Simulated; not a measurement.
# Cd/SiC/Cd: the effect of an inserted layer, part 4 of 6

What does a monolayer at the interface do to tunnelling in Cd/SiC/Cd? Both electrodes are Cd hcp(0001); the barrier is SiC wurtzite(0001) (whole bilayers). In the first transport cell, after relaxation, the nearest pair of electrode and barrier is Cd–C at 2.26 Å, along the normal, at the lower face and Cd–Si at 3.14 Å, at a slant, at the upper one. Added layers are forced onto the same net, whatever their own spacing. All share a net of side 3.03 Å, which strains the lower electrode by +0.0 % and the barrier by -1.9 %, against typed lattice constants near PBE's. The first steps treat the bulk electrodes alone.

PBE DFT, plane waves, PAW files (the session's first sound run).

So far, transmission at the Fermi level (a spin, zone mean): step 4 (the open system: T(E), inserted clean, atomic planes in the barrier 8) 0.00853; step 5 (conductance, inserted clean, atomic planes in the barrier 8) 0.00838.

**6. Relaxation, 18 atoms, inserted 2 monolayer of Hf at the left face**

This step: PBE DFT, plane waves, PAW files.

System of this step: Cd/2 monolayer of Hf/SiC/Cd. The cell holds 18 atoms: 8 Cd, 2 Hf, 4 C and 4 Si. Its edges and angles: a = 3.030 Å, b = 3.030 Å, c = 51.171 Å, α = 90.0°, β = 90.0°, γ = 120.0°. Vacuum lies along c.

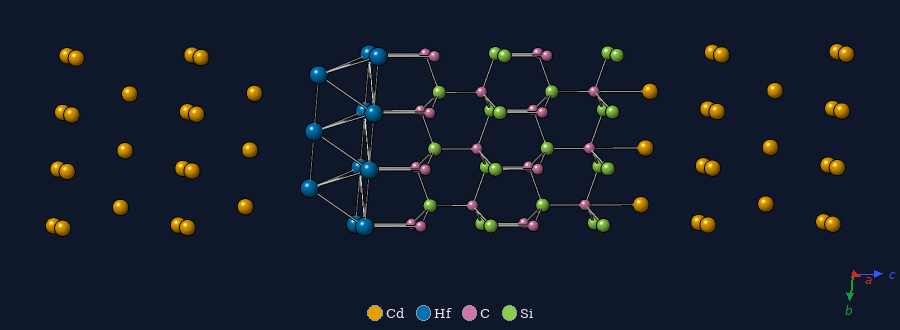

The cell of this step (cadmium orange, hafnium blue, carbon pink, silicon green). Bonds to atoms that aren't drawn are left out. 1×3×1 cells are drawn. Some periodic images of atoms are drawn too.

The new interface needs a relaxation of its own, since bond lengths at the faces set the dipole and the overlap. A short slab in vacuum serves: only the barrier and the layers next to it are taken over, and later cells can add or drop layers in the barrier's middle. The dipole correction removes the field that unlike faces would set up across the vacuum.

input.yaml reads:

```yaml
crystal:
  lattice:
    - [3.03, 0.0, 0.0]
    - [-1.515, 2.6240569735, 0.0]
    - [0.0, 0.0, 51.1710569682]
  atoms:
    - { symbol: Cd, position: [0.0, 0.0, 0.1563383771] }
    - { symbol: Cd, position: [0.33333333, 0.66666667, 0.2120339239] }
    - { symbol: Cd, position: [0.0, 0.0, 0.2677294708] }
    - { symbol: Cd, position: [0.33333333, 0.66666667, 0.3234250176] }
    - { symbol: Hf, position: [0.66666667, 0.33333333, 0.3767196244] }
    - { symbol: Hf, position: [0.0, 0.0, 0.4259662132] }
    - { symbol: C, position: [0.0, 0.0, 0.4759944938] }
    - { symbol: Si, position: [0.33333333, 0.66666667, 0.4883469112] }
    - { symbol: C, position: [0.33333333, 0.66666667, 0.5262075725] }
    - { symbol: Si, position: [0.0, 0.0, 0.5385599899] }
    - { symbol: C, position: [0.0, 0.0, 0.5764206512] }
    - { symbol: Si, position: [0.33333333, 0.66666667, 0.5887730686] }
    - { symbol: C, position: [0.33333333, 0.66666667, 0.6266337299] }
    - { symbol: Si, position: [0.0, 0.0, 0.6389861473] }
    - { symbol: Cd, position: [0.33333333, 0.66666667, 0.6765749824] }
    - { symbol: Cd, position: [0.0, 0.0, 0.7322705292] }
    - { symbol: Cd, position: [0.33333333, 0.66666667, 0.7879660761] }
    - { symbol: Cd, position: [0.0, 0.0, 0.8436616229] }
kpoints:
  mp_grid: { grid: [8, 8, 1] }
scf:
  occupations: { method: fermi_dirac, width: 0.1 }
  max_iter: 150
hamiltonian:
  xc: pbe
efield:
  axis: 3
  dipole_correction: true
relax:
  f_tol: 0.04
  max_steps: 60
output:
  forces: true
```

Run with:

```sh
$ dft run input.yaml --threads 4 --pin off --max-ram 10240MiB --backend cpu --events-out ev --progress --plain --runs-dir out
```

Numbers of over 12 decimals in the logs are rounded to 6 here.

The program printed:

```text
[...]
Crystal: 18 atoms, lattice volume = 406.856 Å³
Basis set: ecut = 420 eV, 7875 PW (Γ), exchange–correlation on 48×48×720 points (8 copies of the dense FFT grid, shifted against one another)
Bands: 147, of which v1, the nominal top of the filled ones, is band 122 counted from 1 (121 counted from 0)
Symmetry: 6 space group operations
[...]
k-points: 10 of 64 (time reversal used)
[...]
SCF iter   1: F=—  HF=-101023.849629 eV  |F-HF|=—  |Δ(HF+E_count)|=         —  Δρ=1.12e-2  dr2=1.27e2  ethr=1.77e-3  p=-0.027 e·Å  D=-1.20e-2 V/Å  ΔV_dip=0.62 eV  dr2_dipole=9.06e1  V_vac-E_F(+/−)=4.37/3.75 eV  ⟨swp⟩=6.7  Hψ=5936  notcnv=0  defer=47
[...]
SCF iter   8: F=-101023.238167 eV  HF=-101023.238170 eV  |F-HF|=3.78e-6  |Δ(HF+E_count)|=   2.05e-6  Δρ=1.66e-5  dr2=3.94e-6  ethr=1.64e-8  p=-0.001 e·Å  D=-4.73e-4 V/Å  ΔV_dip=0.02 eV  dr2_dipole=5.42e-7  V_vac-E_F(+/−)=3.71/3.69 eV  ⟨swp⟩=4.8  Hψ=4894  notcnv=0
[...]
SCF 1 converged in 8 iterations: F = -101023.238167 eV  dr2 = 3.94e-6
[...]
relax step   1: F+E_penalty+E_count = -101023.23816671 eV  Δ(F+E_penalty+E_count) = +0.000e0 eV  max|allowed force component| = 3.250e0 eV/Å  Δτ_max = 0.0000 Å  (8 SCF iters, dr2 threshold 4.00e-5 eV, accepted)
[...]
SCF iter   7: F=-101024.161630 eV  HF=-101024.161635 eV  |F-HF|=5.65e-6  |Δ(HF+E_count)|=   6.72e-5  Δρ=4.73e-5  dr2=1.05e-5  ethr=4.10e-8  p=0.001 e·Å  D=6.13e-4 V/Å  ΔV_dip=-0.03 eV  dr2_dipole=2.20e-6  V_vac-E_F(+/−)=3.68/3.71 eV  ⟨swp⟩=3.7  Hψ=5568  notcnv=0
[...]
SCF 2 converged in 7 iterations: F = -101024.161630 eV  dr2 = 1.05e-5
[...]
relax step   2: F+E_penalty+E_count = -101024.16162984 eV  Δ(F+E_penalty+E_count) = -9.235e-1 eV  max|allowed force component| = 1.371e0 eV/Å  Δτ_max = 0.1926 Å  (7 SCF iters, dr2 threshold 1.00e-4 eV, accepted)
[...]
SCF iter   7: F=-101024.451730 eV  HF=-101024.451732 eV  |F-HF|=1.95e-6  |Δ(HF+E_count)|=   3.26e-5  Δρ=2.05e-5  dr2=3.02e-6  ethr=4.10e-8  p=0.000 e·Å  D=1.74e-4 V/Å  ΔV_dip=-0.01 eV  dr2_dipole=3.01e-7  V_vac-E_F(+/−)=3.69/3.70 eV  ⟨swp⟩=3.3  Hψ=5411  notcnv=0
[...]
SCF 3 converged in 7 iterations: F = -101024.451730 eV  dr2 = 3.02e-6
relax step   3: F+E_penalty+E_count = -101024.45173027 eV  Δ(F+E_penalty+E_count) = -2.901e-1 eV  max|allowed force component| = 8.605e-1 eV/Å  Δτ_max = 0.1998 Å  (7 SCF iters, dr2 threshold 1.00e-4 eV, accepted)
[...]
relax step   4: F+E_penalty+E_count = -101024.53043700 eV  Δ(F+E_penalty+E_count) = -7.871e-2 eV  max|allowed force component| = 1.583e-1 eV/Å  Δτ_max = 0.1948 Å  (7 SCF iters, dr2 threshold 1.00e-4 eV, accepted)
[...]
relax step   5: F+E_penalty+E_count = -101024.53703172 eV  Δ(F+E_penalty+E_count) = -6.595e-3 eV  max|allowed force component| = 2.539e-1 eV/Å  Δτ_max = 0.2000 Å  (9 SCF iters, accepted)
[...]
relax step   6: F+E_penalty+E_count = -101024.54278953 eV  Δ(F+E_penalty+E_count) = -5.758e-3 eV  max|allowed force component| = 5.210e-2 eV/Å  Δτ_max = 0.0502 Å  (6 SCF iters, dr2 threshold 4.03e-6 eV, accepted)
SCF iter   1: F=—  HF=-101024.543380 eV  |F-HF|=—  |Δ(HF+E_count)|=         —  Δρ=2.64e-4  dr2=3.56e-3  ethr=3.25e-5  p=0.005 e·Å  D=2.27e-3 V/Å  ΔV_dip=-0.12 eV  dr2_dipole=5.21e-4  V_vac-E_F(+/−)=3.68/3.80 eV  ⟨swp⟩=2.8  Hψ=2218  notcnv=0  defer=82
[...]
SCF iter   6: F=-101024.543546 eV  HF=-101024.543546 eV  |F-HF|=9.64e-8  |Δ(HF+E_count)|=   3.39e-8  Δρ=1.78e-6  dr2=8.50e-8  ethr=4.10e-11  p=0.005 e·Å  D=2.17e-3 V/Å  ΔV_dip=-0.11 eV  dr2_dipole=2.81e-8  V_vac-E_F(+/−)=3.67/3.78 eV  ⟨swp⟩=5.1  Hψ=5734  notcnv=0
[...]
SCF 7 converged in 6 iterations: F = -101024.543546 eV  dr2 = 8.50e-8
relax step   7: F+E_penalty+E_count = -101024.54354591 eV  Δ(F+E_penalty+E_count) = -7.564e-4 eV  max|allowed force component| = 5.827e-3 eV/Å  Δτ_max = 0.0158 Å  (6 SCF iters, accepted)
SCF converged after 6 iterations
Free energy (F): -101024.543546 eV
[...]
Internal energy: -101024.316608 eV  (E = F + TS)
E sigma→0 (E₀):  -101024.430077 eV
Entropy (-TS):   -0.226938 eV (-12.608 meV/atom)
Fermi energy:    9.584317 eV
Dipole field:    D = 0.002016 V/Å  (p = 0.004532 e·Å, saw-weighted, corrected)
Work function:   Φ+ = 3.6752 eV   Φ− = 3.7787 eV
[...]
Vacuum region:   at the solve's end the planar-averaged density reaches 3.40e-5 e/Å³ inside the ramp window [0.9305, 0.0695] (bound 1e-5 e/Å³)
[...]
--- Forces (eV/Å), atoms counted from 1 ---
  atom   1  Cd     0.00000000    -0.00000000    -0.00283165
  atom   2  Cd     0.00000000     0.00000000     0.00328532
  atom   3  Cd     0.00000000    -0.00000000    -0.00083059
  atom   4  Cd     0.00000000     0.00000000    -0.00126873
  atom   5  Hf     0.00000000     0.00000000     0.00033915
  atom   6  Hf     0.00000000    -0.00000000     0.00029606
  atom   7  C      0.00000000     0.00000000    -0.00051442
  atom   8  Si    -0.00000000    -0.00000000    -0.00007069
  atom   9  C      0.00000000    -0.00000000    -0.00100620
  atom  10  Si     0.00000000     0.00000000     0.00085104
  atom  11  C      0.00000000     0.00000000    -0.00075288
  atom  12  Si     0.00000000    -0.00000000     0.00582952
  atom  13  C      0.00000000    -0.00000000    -0.00501233
  atom  14  Si     0.00000000     0.00000000     0.00055705
  atom  15  Cd    -0.00000000    -0.00000000     0.00144075
  atom  16  Cd     0.00000000    -0.00000000    -0.00041877
  atom  17  Cd    -0.00000000     0.00000000    -0.00046384
  atom  18  Cd     0.00000000    -0.00000000     0.00061491
  max |Σ_I F_I| component: 4.37e-5 eV/Å
--- Relaxed structure (7 steps of the walk, 7 accepted, 0 SCFs on fresh bases) ---
  F+E_penalty+E_count = -101024.54354591 eV   max|allowed force component| = 5.827e-3 eV/Å
  atoms:
    - { symbol: Cd, position: [4.5932965581217693e-17, 3.459282246566132e-18, 0.163981] }
    - { symbol: Cd, position: [0.333333, 0.666667, 0.220238] }
    - { symbol: Cd, position: [4.473849115282254e-17, 1.0703333897758307e-18, 0.272061] }
    - { symbol: Cd, position: [0.333333, 0.666667, 0.323241] }
    - { symbol: Hf, position: [0.666667, 0.333333, 0.374797] }
    - { symbol: Hf, position: [4.422933871236263e-17, 0, 0.428887] }
    - { symbol: C, position: [4.171534224203711e-17, -4.9759644317950306e-18, 0.471948] }
    - { symbol: Si, position: [0.333333, 0.666667, 0.483634] }
    - { symbol: C, position: [0.333333, 0.666667, 0.521516] }
    - { symbol: Si, position: [4.1372249502639133e-17, -5.662149910590985e-18, 0.533563] }
    - { symbol: C, position: [4.130565913289549e-17, -5.7953306500782604e-18, 0.571239] }
    - { symbol: Si, position: [0.333333, 0.666667, 0.583344] }
    - { symbol: C, position: [0.333333, 0.666667, 0.621152] }
    - { symbol: Si, position: [4.1271975859449626e-17, -5.862697196969992e-18, 0.633711] }
    - { symbol: Cd, position: [0.333333, 0.666667, 0.684447] }
    - { symbol: Cd, position: [4.501736512637423e-17, 1.6280813368792084e-18, 0.737375] }
    - { symbol: Cd, position: [0.333333, 0.666667, 0.790490] }
    - { symbol: Cd, position: [4.437363146813558e-17, 3.4061402040190615e-19, 0.846982] }
```

Wall time 2.4 min (4 threads of Intel Xeon at 2.50GHz (Skylake/Cascade Lake), shared host); peak memory 1.6 GiB; 8.9 min of CPU time.

Step by step:

```csv
step,energy less that of the first step (eV),largest force component (eV/Å)
1,0.0000,3.2498
2,-0.9235,1.3712
3,-1.2136,0.8605
4,-1.2923,0.1583
5,-1.2989,0.2539
6,-1.3046,0.0521
7,-1.3054,0.0058
```

The run keeps the 6 symmetry operations that it works with, so distortions that break them were not tested.

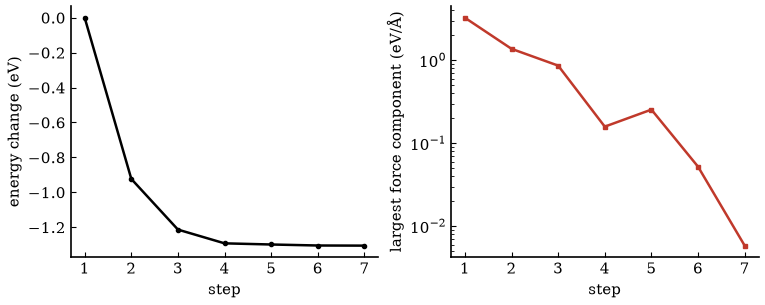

Energy and largest force along the relaxation.

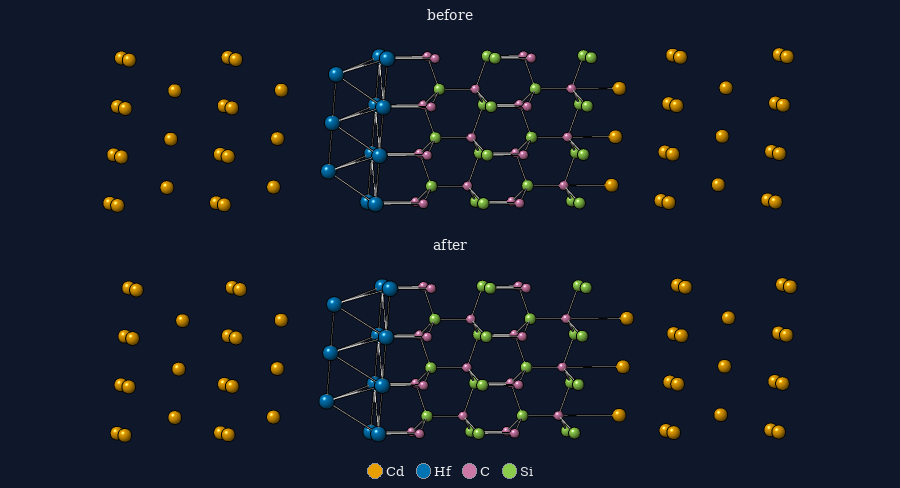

The structure before and after the relaxation, drawn at the same scale. Bonds to atoms that aren't drawn are left out.

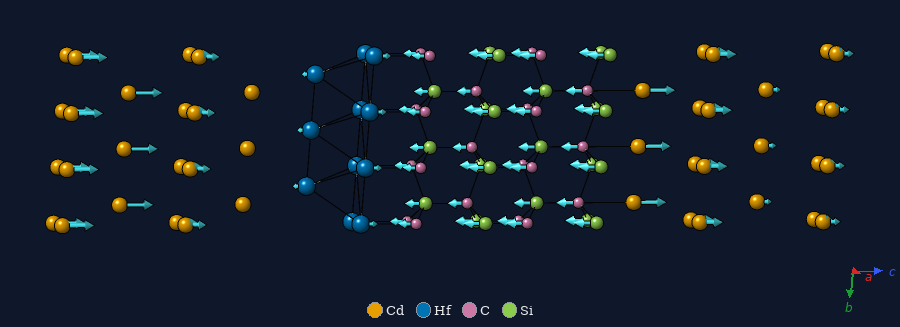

Displacements in the relaxation, exaggerated; the longest in the cell stands for 0.42 Å. Bonds to atoms that aren't drawn are left out. 1×3×1 cells are drawn. Some periodic images of atoms are drawn too.

The atoms that moved most (Å):

```csv
atom,dx,dy,dz,length
Cd2,0.000,0.000,0.420,0.420
Cd15,0.000,0.000,0.403,0.403
Cd1,0.000,0.000,0.391,0.391
C13,0.000,0.000,-0.280,0.280
Si12,0.000,0.000,-0.278,0.278
Si14,0.000,0.000,-0.270,0.270
C11,0.000,0.000,-0.265,0.265
Cd16,0.000,0.000,0.261,0.261
```

The relaxed structure:

```cif
data_structure
_symmetry_space_group_name_H-M 'P 1'
_symmetry_Int_Tables_number 1
_cell_length_a 3.0300
_cell_length_b 3.0300
_cell_length_c 51.1711
_cell_angle_alpha 90.000
_cell_angle_beta 90.000
_cell_angle_gamma 120.000
_cell_volume 406.86
loop_
_atom_site_label
_atom_site_type_symbol
_atom_site_fract_x
_atom_site_fract_y
_atom_site_fract_z
_atom_site_occupancy
Cd1 Cd 0.00000 0.00000 0.16398 1
Cd2 Cd 0.33333 0.66667 0.22024 1
Cd3 Cd 0.00000 0.00000 0.27206 1
Cd4 Cd 0.33333 0.66667 0.32324 1
Hf5 Hf 0.66667 0.33333 0.37480 1
Hf6 Hf 0.00000 0.00000 0.42889 1
C7 C 0.00000 0.00000 0.47195 1
Si8 Si 0.33333 0.66667 0.48363 1
C9 C 0.33333 0.66667 0.52152 1
Si10 Si 0.00000 0.00000 0.53356 1
C11 C 0.00000 0.00000 0.57124 1
Si12 Si 0.33333 0.66667 0.58334 1
C13 C 0.33333 0.66667 0.62115 1
Si14 Si 0.00000 0.00000 0.63371 1
Cd15 Cd 0.33333 0.66667 0.68445 1
Cd16 Cd 0.00000 0.00000 0.73738 1
Cd17 Cd 0.33333 0.66667 0.79049 1
Cd18 Cd 0.00000 0.00000 0.84698 1
```

This step gave:

```
free energy  : -101024.5435 eV
Fermi energy : 9.584 eV
```

The largest force component on a free atom ends at 0.0058 eV/Å. At one or more of this run's solves the program warned of density in the dipole ramp over its bound, where dipole, forces and levels can be off.

(Part 4 of 6 ends here.)

[Logs are printed without paths, hosts, clocks, repeated set-up lines and the standing remarks that a program may print on its own settings, such as how far it seeks lower states.]

[Hosts, paths, dates, database ids (printed as entryN), source tags and the programs' standing remarks are cut or masked in the printed files.]
